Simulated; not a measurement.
Consider C2H5AlB (charge +1).

```csv
atom,x (Å),y (Å),z (Å)
C,-0.5034,-1.0393,0.4507
C,1.8902,-2.3136,-0.6178
Al,3.6035,-2.1310,-0.0060
B,0.7361,-1.6960,-0.0980
H,-0.4579,0.0611,0.3923
H,-0.7226,-1.3496,1.4860
H,-1.3550,-1.3664,-0.1786
H,5.0640,-1.9821,0.5063
H,1.7664,-2.9820,-1.4871
```

Geometry: B3LYP-D3(BJ)/def2-SVP.

All numbers below come from isolated molecule in a Gaussian basis; Kohn-Sham density functional theory, functional PBE0.

What will maps of the electron density and electron localisation function show?

Answer. C–B (1.41 Å): ρ is about 1.8 e/Å³ halfway; the ELF peaks at about 0.90 between the atoms: localised, covalent bonding.
C–Al (1.83 Å): ρ is about 0.8 e/Å³ halfway; the ELF peaks at about 0.90 between the atoms (a shared but strongly polarised pair).
C–H (1.11 Å): ρ at the midpoint is about 1.9 e/Å³; the ELF climbs to about 1 towards the hydrogen, as it does in any bond to H: an ordinary covalent bond to hydrogen.
C–B (1.51 Å): ρ at the midpoint is about 1.6 e/Å³; the ELF peaks at about 0.95 between the atoms; a covalent bond.

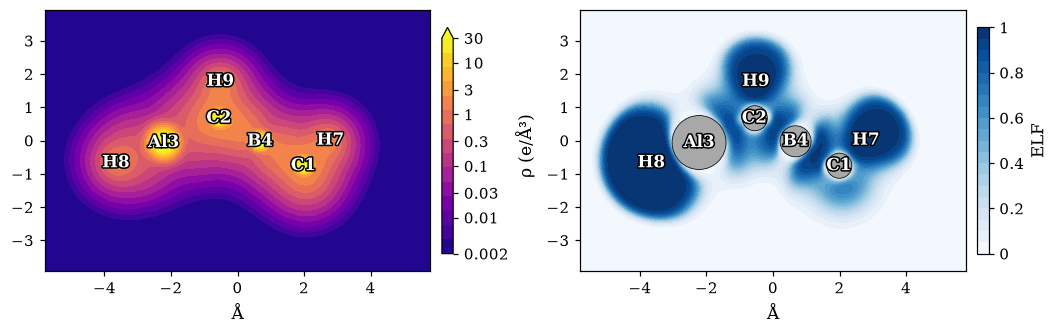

Computed electron density and electron localisation function on the plane of atoms Al3, C2 and B4, in this order. Grey discs cover the atomic cores in the ELF map. 

The run behind this (9 atoms in its input) needed 7.8 s of wall time on 2 threads of Intel Xeon at 2.5 GHz (Skylake/Cascade Lake). The command was `dft run input.yaml --threads 2 --pin off --max-ram 4350MiB --events-out events.jsonl --progress --plain --runs-dir runs`. The host was shared with other jobs. The program was a development build.
